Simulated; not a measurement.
**C₂H₇AlO (AlMe2(OH)) (charge +1, doublet): density, localisation and related maps**

Input file:

```
crystal:
  periodic: [false, false, false]
  atoms:
    - {symbol: Al, position_ang: [-0.232127, -0.401075, 0.148583]}
    - {symbol: C, position_ang: [1.760806, -0.337551, -0.201350]}
    - {symbol: H, position_ang: [2.091103, 0.703700, -0.359954]}
    - {symbol: H, position_ang: [1.852477, -0.980536, -1.101326]}
    - {symbol: H, position_ang: [2.159289, -0.807293, 0.721669]}
    - {symbol: C, position_ang: [-1.165486, 1.365654, -0.176212]}
    - {symbol: H, position_ang: [-1.482952, 1.644278, 0.850131]}
    - {symbol: H, position_ang: [-2.005361, 1.051880, -0.830140]}
    - {symbol: H, position_ang: [-0.472957, 2.087822, -0.642351]}
    - {symbol: O, position_ang: [-1.022061, -1.764955, 0.650654]}
    - {symbol: H, position_ang: [-1.482721, -2.561913, 0.940306]}
basis:
  gaussian: {orbitals: def2-TZVP, initial_orbitals: start.molden}
total_charge: 1
magnetization: {spin_polarized: true, initial_magnetization: 1}
hamiltonian: {xc: pbe0, dispersion: d4}
scf: {omitted_lower_state_checks: [starts]}
output: {orbitals: {seedname: orbitals}}
```

Run with:

```sh
dft run in.yaml --threads 4 --pin off --events-out ev --progress --plain --max-ram 3916MiB
```

Geometry: PBE-D4/def2-SVP.

The calculation used UKS PBE0-D4/def2-TZVP.

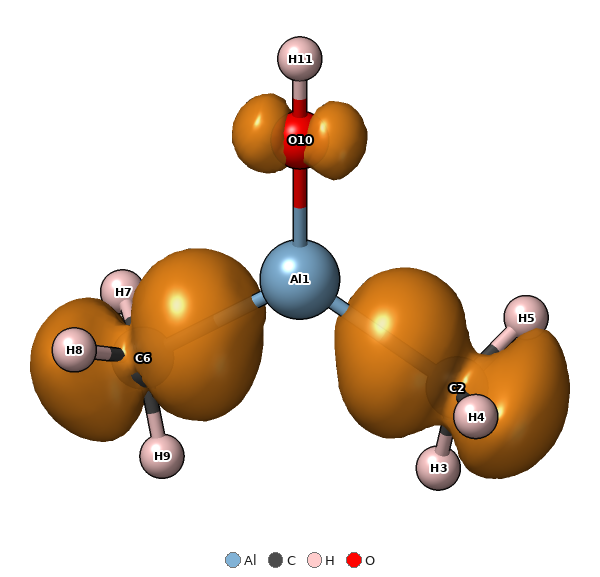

Figure 1. Isosurface of the spin density at +0.03 e/Å³ (orange), seen at a tilt.

### Where is the unpaired spin?

The unpaired spin (1 electron) lies mostly on C2 (about 0.4), C6 (about 0.4) and Al1 (about 0.1), in electrons by Hirshfeld's partition.

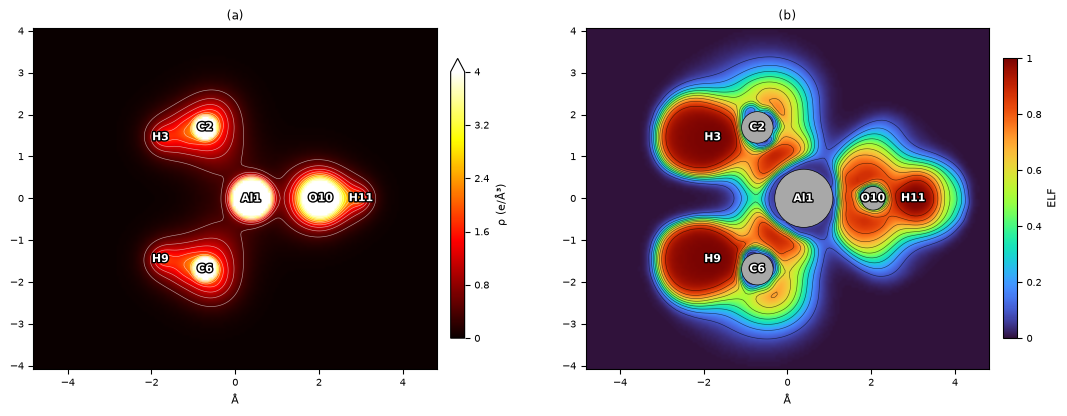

Figure 2. (a) total electron density; (b) ELF on the plane of atoms C2, Al1 and C6. Grey discs cover the atomic cores in the ELF map.

### Describe what can be read from this map.

Atoms in the plane: Al, C, H and O. Al–O (1.65 Å): the density is about 0.91 e/Å³ at the midpoint; the ELF peaks at about 0.85 in the valence shell of O, 0.6 Å from its nucleus, and is about 0.35 at the midpoint. C–Al (2.02 Å): ρ is about 0.55 e/Å³ halfway; the ELF peaks at about 0.90 between the atoms: a shared but strongly polarised pair. O–H (0.97 Å): ρ at the midpoint is about 3.8 e/Å³; the ELF climbs to about 1 towards the hydrogen, as it does in any bond to H (an ordinary covalent bond to hydrogen). C–H (1.10 Å): the density is about 2 e/Å³ at the midpoint; the ELF climbs to about 1 towards the hydrogen (an ordinary covalent bond to hydrogen). The ELF also peaks beside O10, away from the bonds: non-bonding electrons, paired or unpaired.

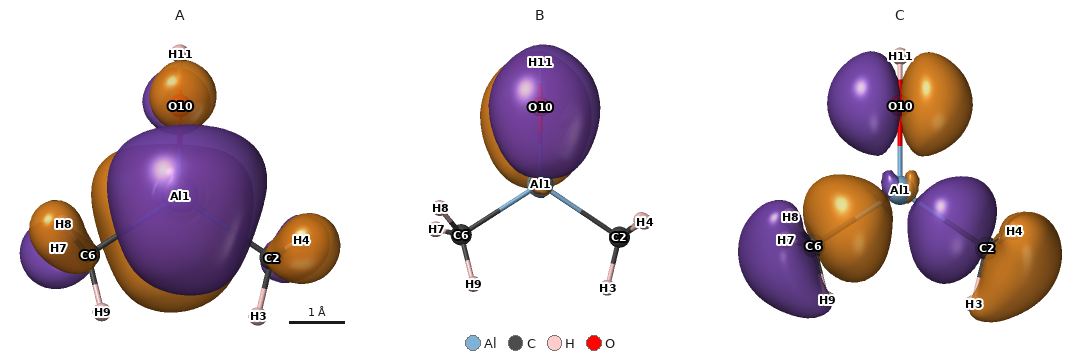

Figure 3. Three frontier orbitals at ±0.08 Å⁻³ᐟ² (orange and purple are the two phases), in no order.

### Which picture is the HOMO−1, the HOMO and the LUMO? All are α orbitals.

B is the HOMO−1 (α) (−14.41 eV). Its weight (Hirshfeld) is mainly on O10 (about 80 %); largely a lone pair of O10. C is the HOMO (α) (−13.82 eV). It lies mainly on O10 (about 30 %), C2 (about 25 %), C6 (about 25 %) and Al1 (about 10 %). A is the LUMO (α) (−5.27 eV). By Hirshfeld shares it lies mainly on Al1 (about 65 %), C2 (about 10 %), C6 (about 10 %) and O10 (about 5 %).

### What is the gap between the highest occupied and lowest empty α orbitals?

8.55 eV between the orbital energies.

The PBE0-D4/def2-TZVP single point behind this (11 atoms in its input) took 3.4 s on 4 threads of Arm Neoverse V1. The host was shared with other jobs. The program was a development build.
